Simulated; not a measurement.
# Simulated scanning tunnelling microscopy of three layers of 1T-NiI₂

Constant-current images of three layers of 1T-NiI₂, simulated with PBE-D4, 18 × 18 k-points in the plane, at a sample bias of −1.2 V and +1.2 V. Heights count from the topmost atom.

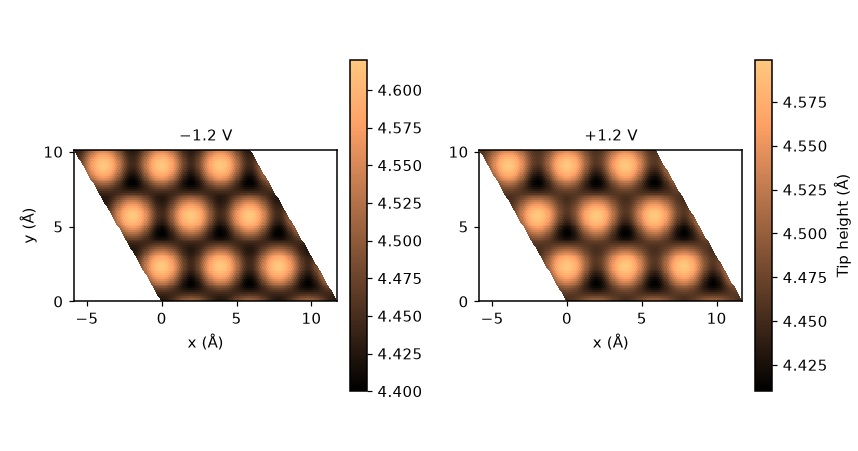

At −1.2 V, where electrons tunnel out of filled states of the sample, the tip stands highest over an I atom of the outermost layer, and its height varies by 0.22 Å. At +1.2 V, where electrons tunnel into empty states of the sample, the tip stands highest over an I atom of the outermost layer, and its height varies by 0.19 Å. Both polarities show the maximum at the same kind of site. The images rest on the density of states at the tip's centre (Tersoff–Hamann), without a real tip's shape or forces. The sheet is a model: the run doesn't tell whether it can be made.

Cost of the run (SCF and DOS, PBE-D4, spin-polarised, NiI2, 9 atoms, k-mesh 18×18×1, cutoff 420 eV): 3 min of wall time on 4 threads of Arm Neoverse V2, shared host.
